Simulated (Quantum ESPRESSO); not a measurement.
# 67P₂O₅–33MgO (mol %) glass: how the network is joined

A 67P₂O₅–33MgO (mol %) glass at 2.32 g/cm³. The cell comes from a melt at 4000 K, run with the pair potential of Pedone and co-workers (2006) and cooled to 300 K at 25 K/ps; the structure is a snapshot at 300 K.

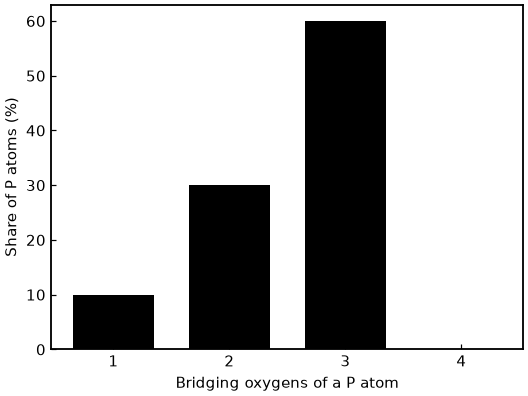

All 20 P atoms have four oxygen neighbours. Bonds to Mg aren't counted here. An oxygen bridges where it is bound to two or more P atoms: 25 of the 55 oxygens do, 30 hang on one such atom. On average a P atom has 2.50 bridging oxygens. Neighbouring units (each a P atom with its oxygens) share one corner each, never an edge.

Values given without a source come from calculations.

Run time: 4.8 min on 2 MPI ranks of Arm Neoverse V1, shared host (Quantum ESPRESSO's pw.x, SCF, PBE, MgP4O11, 80 atoms, k-mesh 1×1×1).

[This study's Quantum ESPRESSO runs used version 7.5.]
